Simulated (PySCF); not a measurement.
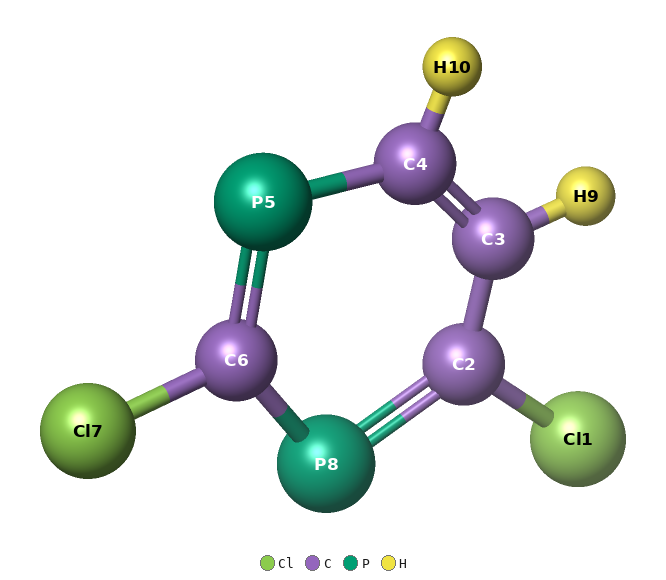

The geometry was computed by an optimisation with GFN2-xTB. No frequency run is at hand to confirm it as a minimum. Method: B3LYP/pcJ-1 indirect spin-spin coupling, non-relativistic, gas phase (PySCF 2.14.0). Isotopes: 13C, 1H, 31P.

Give the spin–spin coupling constants of these pairs, with the number of bonds between them: C2/P8, C4/P5, C6/P8, C3/P5, C3/P8, P5/H10, P5/P8, C2/P5, C4/P8, P5/H9, P8/H9.

```csv
pair,bonds apart,J (Hz)
"C2, P8",1,−86.7
"C4, P5",1,−72.1
"C6, P8",1,−101.1
"C3, P5",2,−14.8
"C3, P8",2,−12.6
"P5, H10",2,48.4
"P5, P8",2,−44.0
"C2, P5",3,20.2
"C4, P8",3,15.7
"P5, H9",3,9.6
"P8, H9",3,3.7
```

The geometry is semi-empirical. Around P such bond lengths and angles can be off by a tenth of an ångström or more and by several degrees, and values that hang on the shape move with them.

The B3LYP/pcJ-1 indirect spin-spin coupling run behind this (10 atoms in its input) needed 45 s of wall time on one thread of Intel Xeon 6975P-C, with a peak memory of 1 GiB. The host was shared with other jobs, which can slow a run.
